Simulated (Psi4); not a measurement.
# C3HO: property calculation

The run: property calculation of C3HO, multiplicity 2, SMILES C#C[C]=O. Method and program: PBE/def2-SVP, UKS (Psi4 1.11).

The geometry comes from this level: GFN2-xTB.

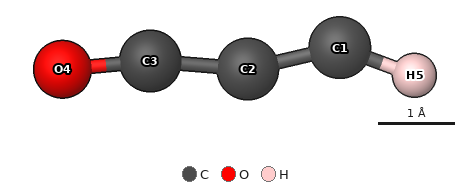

The structure as given in the input (ball-and-stick view, seen at a tilt; atoms are numbered from 1 in the order of the input). Bond lengths as drawn: C–C 1.25 to 1.30 Å, C–H 1.06 Å and C–O 1.17 Å.

**Input file (input.dat)**
```
memory 1.6 GB

molecule m {
  0 2
  C     -0.153390     1.289330    -0.119570
  C      0.055120     0.057020    -0.043520
  C     -0.094720    -1.209770     0.204490
  O     -0.037300    -2.369460     0.360390
  H      0.230290     2.232880    -0.401800
  symmetry c1
}

set reference uks
set puream true
set scf_type df
set dft_radial_points 99
set dft_spherical_points 590
set df_basis_scf def2-universal-jkfit
set maxiter 150

e, wfn = energy("pbe/def2-SVP", return_wfn=True)
oeprop(wfn, "DIPOLE", "QUADRUPOLE", "MULLIKEN_CHARGES", "LOWDIN_CHARGES", title="PBE")
print_variables()
```

Run on 1 thread of Intel Xeon @ 2.50GHz (Skylake/Cascade Lake), 12 GiB of memory available, shared host.

Command:
```bash
psi4 -i input.dat -o output.dat -n 1
```

**What the program printed**
```
Psi4 1.11 release

   => Loading Basis Set <=

    Name: DEF2-SVP
    Role: ORBITAL
    Keyword: BASIS

         ---------------------------------------------------------
                                   SCF
                              UKS Reference
                        1 Threads,   1525 MiB Core
         ---------------------------------------------------------

  ==> Geometry <==

    Molecular point group: c1
    Full point group: C1

    Geometry (in Angstrom), charge = 0, multiplicity = 2:

       Center              X                  Y                   Z               Mass
    ------------   -----------------  -----------------  -----------------  -----------------
         C           -0.102819061474     1.930994907511    -0.230059820343    12.000000000000
         C            0.105690938526     0.698684907511    -0.154009820343    12.000000000000
         C           -0.044149061474    -0.568105092489     0.094000179657    12.000000000000
         O            0.013270938526    -1.727795092489     0.249900179657    15.994914619570
         H            0.280860938526     2.874544907511    -0.512289820343     1.007825032230

  Running in c1 symmetry.

  Rotational constants: A =     38.91628  B =      0.14948  C =      0.14891 [cm^-1]
  Rotational constants: A = 1166680.62784  B =   4481.20652  C =   4464.23293 [MHz]
  Nuclear repulsion =   82.561332491371957

  Charge       = 0
  Multiplicity = 2
  Electrons    = 27
  Nalpha       = 14
  Nbeta        = 13

  ==> Algorithm <==

  SCF Algorithm Type is DF.
  DIIS enabled.
  MOM disabled.
  Fractional occupation disabled.
  Guess Type is SAD.
  Energy threshold   = 1.00e-06
  Density threshold  = 1.00e-06
  Integral threshold = 1.00e-12

  ==> Primary Basis <==

  Basis Set: DEF2-SVP
    Blend: DEF2-SVP
    Number of shells: 27
    Number of basis functions: 61
    Number of Cartesian functions: 65
    Spherical Harmonics?: true
    Max angular momentum: 2

  ==> DFT Potential <==

   => LibXC <=

    Version 7.1.2

   => Composite Functional: PBE <=

    PBE GGA Exchange-Correlation Functional

    Deriv               =              1
    GGA                 =           TRUE
    Meta                =          FALSE

    Exchange Hybrid     =          FALSE
    MP2 Hybrid          =          FALSE

   => Exchange Functionals <=

    1.0000     XC_GGA_X_PBE

   => Correlation Functionals <=

    1.0000     XC_GGA_C_PBE

   => LibXC Density Thresholds  <==

    XC_GGA_C_PBE:  1.00E-12
    XC_GGA_X_PBE:  1.00E-15

   => Molecular Quadrature <=

    Radial Scheme          =       TREUTLER
    Pruning Scheme         =           NONE
    Nuclear Scheme         =       TREUTLER

    Blocking Scheme        =         OCTREE
    BS radius alpha        =              1
    Pruning alpha          =              1
    Radial Points          =             99
    Spherical Points       =            590
    Total Points           =         276618
    Total Blocks           =           2053
    Max Points             =            256
    Max Functions          =             60
    Weights Tolerance      =       1.00E-15

   => Loading Basis Set <=

    Name: DEF2-UNIVERSAL-JKFIT
    Role: JKFIT
    Keyword: DF_BASIS_SCF

  ==> Integral Setup <==

  DFHelper Memory: AOs need 0.010 GiB; user supplied 0.719 GiB.
  SCF_SUBTYPE=INCORE selected. In-core MEM_DF algorithm will be used.
  Using in-core AOs.

  ==> MemDFJK: Density-Fitted J/K Matrices <==

    J tasked:                   Yes
    K tasked:                    No
    wK tasked:                   No
    Memory [MiB]:               736
    Algorithm:                 Core
    Schwarz Cutoff:           1E-12
    Mask sparsity (%):       2.6874
    Fitting Condition:        1E-10

   => Auxiliary Basis Set <=

  Basis Set: DEF2-UNIVERSAL-JKFIT
    Blend: DEF2-UNIVERSAL-JKFIT
    Number of shells: 106
    Number of basis functions: 320
    Number of Cartesian functions: 380
    Spherical Harmonics?: true
    Max angular momentum: 4

  Cached 100.0% of DFT collocation blocks in 0.399 [GiB].

  Minimum eigenvalue in the overlap matrix is 7.0903576024E-04.
  Reciprocal condition number of the overlap matrix is 1.6493352836E-04.
    Using symmetric orthogonalization.

  ==> Pre-Iterations <==

  SCF Guess: Superposition of Atomic Densities via on-the-fly atomic UHF (no occupation information).

   -------------------------
    Irrep   Nso     Nmo
   -------------------------
     A         61      61
   -------------------------
    Total      61      61
   -------------------------

  ==> Iterations <==

                           Total Energy        Delta E     RMS |[F,P]|

   @DF-UKS iter SAD:  -189.24395303249199   -1.89244e+02   0.00000e+00
   @DF-UKS iter   1:  -189.40998600003533   -1.66033e-01   1.03048e-02 DIIS/ADIIS
   @DF-UKS iter   2:  -188.84776734123682    5.62219e-01   1.84417e-02 DIIS/ADIIS
   @DF-UKS iter   3:  -189.36435314292595   -5.16586e-01   1.14148e-02 DIIS/ADIIS
   @DF-UKS iter   4:  -189.62167620766388   -2.57323e-01   3.80356e-03 DIIS/ADIIS
   @DF-UKS iter   5:  -189.64566361075231   -2.39874e-02   1.32985e-03 DIIS/ADIIS
   @DF-UKS iter   6:  -189.64740531038882   -1.74170e-03   8.17608e-04 DIIS/ADIIS
   @DF-UKS iter   7:  -189.64858344070240   -1.17813e-03   1.12761e-04 DIIS/ADIIS
   @DF-UKS iter   8:  -189.64861484081223   -3.14001e-05   2.11554e-05 DIIS
   @DF-UKS iter   9:  -189.64861708471727   -2.24391e-06   6.04662e-06 DIIS
   @DF-UKS iter  10:  -189.64861738687384   -3.02157e-07   3.34578e-06 DIIS
   @DF-UKS iter  11:  -189.64861743915864   -5.22848e-08   5.95642e-07 DIIS
  Energy and wave function converged.

  ==> Post-Iterations <==

   Electrons on quadrature grid:
      Nalpha   =   14.0000000129 ; deviation = 1.291e-08
      Nbeta    =   13.0000000140 ; deviation = 1.398e-08
      Ntotal   =   27.0000000269 ; deviation = 2.689e-08

   @Spin Contamination Metric:   6.067297966E-03
   @S^2 Expected:                7.500000000E-01
   @S^2 Observed:                7.560672980E-01
   @S   Expected:                5.000000000E-01
   @S   Observed:                5.000000000E-01

    Orbital Energies [Eh]
    ---------------------

    Alpha Occupied:

       1A    -18.833075     2A    -10.018374     3A     -9.946237
       4A     -9.931831     5A     -1.021536     6A     -0.736132
       7A     -0.632996     8A     -0.480094     9A     -0.454688
      10A     -0.419036    11A     -0.418096    12A     -0.299668
      13A     -0.295823    14A     -0.155674

    Alpha Virtual:

      15A     -0.133094    16A      0.024586    17A      0.077513
      18A      0.079888    19A      0.112207    20A      0.227829
      21A      0.244163    22A      0.383857    23A      0.392091
      24A      0.431694    25A      0.461163    26A      0.477602
      27A      0.530354    28A      0.548812    29A      0.597810
      30A      0.655692    31A      0.682208    32A      0.754820
      33A      0.866805    34A      0.903896    35A      0.972591
      36A      0.992134    37A      1.056512    38A      1.187952
      39A      1.337655    40A      1.359495    41A      1.445330
      42A      1.452778    43A      1.506432    44A      1.529711
      45A      1.669538    46A      1.674371    47A      1.727023
      48A      1.743797    49A      1.940854    50A      2.048895
      51A      2.198119    52A      2.393625    53A      2.499355
      54A      2.522926    55A      2.580742    56A      2.681732
      57A      3.082624    58A      3.183086    59A      3.251118
      60A      3.461105    61A      3.696608

    Beta Occupied:

       1A    -18.828577     2A    -10.013666     3A     -9.938161
       4A     -9.932375     5A     -1.014247     6A     -0.727440
       7A     -0.618839     8A     -0.471759     9A     -0.447797
      10A     -0.414959    11A     -0.395822    12A     -0.291078
      13A     -0.274959

    Beta Virtual:

      14A     -0.122127    15A     -0.112865    16A      0.044968
      17A      0.083451    18A      0.088397    19A      0.120055
      20A      0.235306    21A      0.252580    22A      0.396604
      23A      0.405615    24A      0.445747    25A      0.482010
      26A      0.485811    27A      0.542460    28A      0.557670
      29A      0.598843    30A      0.664960    31A      0.694026
      32A      0.760719    33A      0.875588    34A      0.912759
      35A      0.975368    36A      1.002715    37A      1.068490
      38A      1.192691    39A      1.350249    40A      1.372513
      41A      1.461220    42A      1.472021    43A      1.520692
      44A      1.541673    45A      1.684307    46A      1.687799
      47A      1.753137    48A      1.761568    49A      1.951895
      50A      2.057778    51A      2.214820    52A      2.411746
      53A      2.512858    54A      2.537563    55A      2.588847
      56A      2.694565    57A      3.099404    58A      3.193829
      59A      3.254372    60A      3.475485    61A      3.704494

    Final Occupation by Irrep:
              A
    DOCC [    13 ]
    SOCC [     1 ]
    NA   [    14 ]
    NB   [    13 ]

  @DF-UKS Final Energy:  -189.64861743915864

   => Energetics <=

    Nuclear Repulsion Energy =             82.5613324913719566
    One-Electron Energy =                -419.6187067513495776
    Two-Electron Energy =                 172.2729844190349695
    DFT Exchange-Correlation Energy =     -24.8642275982159795
    Empirical Dispersion Energy =           0.0000000000000000
    VV10 Nonlocal Energy =                  0.0000000000000000
    Total Energy =                       -189.6486174391586417

  UHF NO Occupations:
  HONO-2 :   12  A 1.9993188
  HONO-1 :   13  A 1.9979679
  HONO-0 :   14  A 1.0000000
  LUNO+0 :   15  A 0.0020321
  LUNO+1 :   16  A 0.0006812
  LUNO+2 :   17  A 0.0001183
  LUNO+3 :   18  A 0.0001024

Computation Completed

Properties will be evaluated at   0.000000,   0.000000,   0.000000 [a0]

Properties computed using the SCF density matrix

 Multipole Moments:

 ------------------------------------------------------------------------------------
     Multipole            Electronic (a.u.)      Nuclear  (a.u.)        Total (a.u.)
 ------------------------------------------------------------------------------------

 L = 1.  Multiply by 2.5417464519 to convert [e a0] to [Debye]
 Dipole X            :         -0.1101936            0.2633623            0.1531688
 Dipole Y            :         -2.1292647            2.6864961            0.5572314
 Dipole Z            :          0.3360766           -0.4790553           -0.1429787
 Magnitude           :                                                    0.5953238

 ------------------------------------------------------------------------------------

	total time  =         13 seconds =       0.22 minutes

Properties will be evaluated at   0.000000,   0.000000,   0.000000 [a0]

Properties computed using the PBE density matrix

 Multipole Moments:

 ------------------------------------------------------------------------------------
     Multipole            Electronic (a.u.)      Nuclear  (a.u.)        Total (a.u.)
 ------------------------------------------------------------------------------------

 L = 1.  Multiply by 2.5417464519 to convert [e a0] to [Debye]
 Dipole X            :         -0.1101936            0.2633623            0.1531688
 Dipole Y            :         -2.1292647            2.6864961            0.5572314
 Dipole Z            :          0.3360766           -0.4790553           -0.1429787
 Magnitude           :                                                    0.5953238

 L = 2.  Multiply by 1.3450342976 to convert [e a0^2] to [Debye ang]
 Quadrupole XX       :        -17.6426858            0.7943500          -16.8483358
 Quadrupole XY       :          0.9259713            0.0935940            1.0195654
 Quadrupole XZ       :          0.5940941           -0.3499232            0.2441709
 Quadrupole YY       :       -227.1559432          212.0608551          -15.0950882
 Quadrupole YZ       :         30.0725476          -30.5622958           -0.4897482
 Quadrupole ZZ       :        -20.5003592            4.5528832          -15.9474761
 Traceless XX        :         70.7903103          -71.6750127           -0.8847025
 Traceless YY        :       -138.7229471          139.5914923            0.8685452
 Traceless ZZ        :         67.9326369          -67.9164796            0.0161573

 ------------------------------------------------------------------------------------
  Mulliken Charges: (a.u.)
   Center  Symbol    Alpha    Beta     Spin     Total
       1     C     3.38740  2.77400  0.61340 -0.16140
       2     C     2.94388  3.01671 -0.07283  0.03941
       3     C     3.10668  2.81393  0.29274  0.07939
       4     O     4.08887  3.92475  0.16413 -0.01362
       5     H     0.47317  0.47061  0.00256  0.05621

   Total alpha = 14.00000, Total beta = 13.00000, Total charge =  0.00000

  Lowdin Charges: (a.u.)
   Center  Symbol    Alpha    Beta     Spin     Total
       1     C     3.25150  2.72520  0.52631  0.02330
       2     C     3.08680  3.07451  0.01228 -0.16131
       3     C     3.09138  2.82036  0.27102  0.08826
       4     O     4.07872  3.90711  0.17161  0.01417
       5     H     0.49160  0.47283  0.01877  0.03558

  Total alpha = 14.00000, Total beta = 13.00000, Total charge =  0.00000

  Variable Map:
  ----------------------------------------------------------------------------
  "CURRENT ENERGY"              =>    -189.648617439159
  "CURRENT REFERENCE ENERGY"    =>    -189.648617439159
  "DD SOLVATION ENERGY"         =>       0.000000000000
  "DFT FUNCTIONAL TOTAL ENERGY" =>    -189.648617439159
  "DFT TOTAL ENERGY"            =>    -189.648617439159
  "DFT VV10 ENERGY"             =>       0.000000000000
  "DFT XC ENERGY"               =>     -24.864227598216
  "GRID ELECTRONS ALPHA"        =>      14.000000012910
  "GRID ELECTRONS BETA"         =>      13.000000013977
  "GRID ELECTRONS TOTAL"        =>      27.000000026886
  "NUCLEAR REPULSION ENERGY"    =>      82.561332491372
  "ONE-ELECTRON ENERGY"         =>    -419.618706751350
  "PCM POLARIZATION ENERGY"     =>       0.000000000000
  "PE ENERGY"                   =>       0.000000000000
  "SCF ITERATION ENERGY"        =>    -189.648617439159
  "SCF ITERATIONS"              =>      11.000000000000
  "SCF TOTAL ENERGY"            =>    -189.648617439159
  "TWO-ELECTRON ENERGY"         =>     172.272984419035
  "XC GRID RADIAL POINTS"       =>      99.000000000000
  "XC GRID SPHERICAL POINTS"    =>     590.000000000000
  "XC GRID TOTAL POINTS"        =>  276618.000000000000

  Array Variable Map:
  ----------------------------------------------------------------------------
  "CURRENT DIPOLE"              =>       0.153168769188 ... -0.142978711978 1 by 3
  "PBE DIPOLE"                  =>       0.153168769188 ... -0.142978711978 1 by 3
  "PBE QUADRUPOLE"              =>     -16.848335840668 ... -15.947476053628 1 by 6
  "SCF DIPOLE"                  =>       0.153168769188 ... -0.142978711978 1 by 3
  "SCF TOTAL ENERGIES"          =>    -189.243953032492 ... -189.648617439159 1 by 12

    Psi4 run time: 0:00:12.60
```

**Results in brief**

```json
{"quantity": "outcome", "value": "converged"}
{"quantity": "total energy", "value": "−189.648617 hartree"}
{"quantity": "basis functions", "value": "61"}
{"quantity": "⟨S²⟩", "value": "0.756"}
{"quantity": "dipole moment", "value": "1.51 D"}
{"quantity": "wall time", "value": "14 s"}
{"quantity": "peak memory", "value": "0.64 GiB"}
```
